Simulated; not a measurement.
# HfN/SiC/HfN, plane by plane

A film of SiC between HfN on both sides, with empty space beyond the electrodes. The atoms were relaxed with PBE.

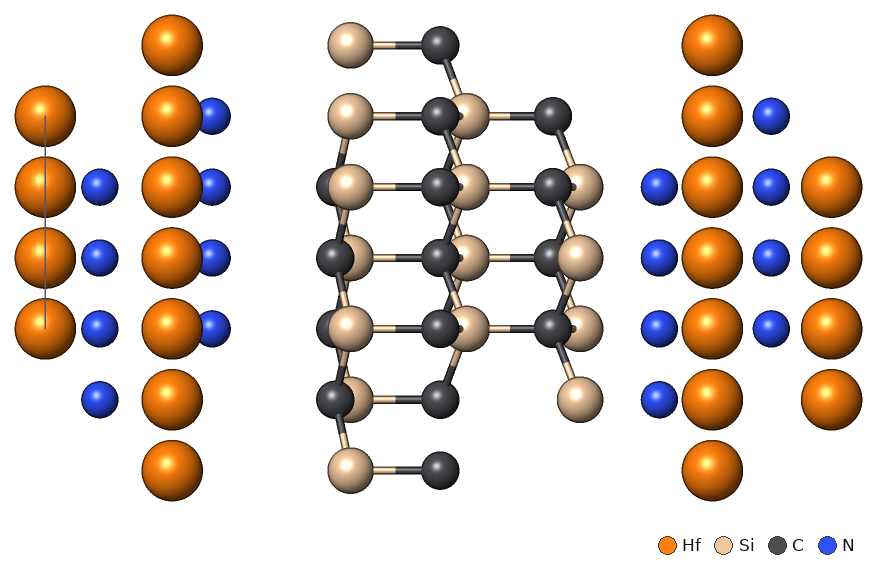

SiC has the zinc-blende structure here. Left to right the picture shows four planes of HfN, six planes that each hold Si or C, and four planes of HfN. From its first to its last plane the SiC film measures 5.44 Å. Next to it the electrodes' nearest planes stand 2.74 Å away on the left and 1.76 Å on the right. To share one net in the plane, the materials are stretched (+) or compressed (−) along the interface: HfN by −1.7 % and SiC by +1.7 %.

| plane | atoms | distance to the next (Å) |
| --- | --- | --- |
| 1 | 1 Hf | 1.21 |
| 2 | 1 N | 1.61 |
| 3 | 1 Hf | 0.89 |
| 4 | 1 N | 2.74 |
| 5 | 1 C | 0.34 |
| 6 | 1 Si | 1.99 |
| 7 | 1 C | 0.59 |
| 8 | 1 Si | 1.91 |
| 9 | 1 C | 0.61 |
| 10 | 1 Si | 1.76 |
| 11 | 1 N | 1.18 |
| 12 | 1 Hf | 1.31 |
| 13 | 1 N | 1.34 |
| 14 | 1 Hf |  |

Cost of the run (relaxation of atoms, PBE, Hf4Si3C3N4, 14 atoms, k-mesh 8×8×1, cutoff 420 eV): 76 s of wall time on 4 threads of Arm Neoverse V1, shared host.
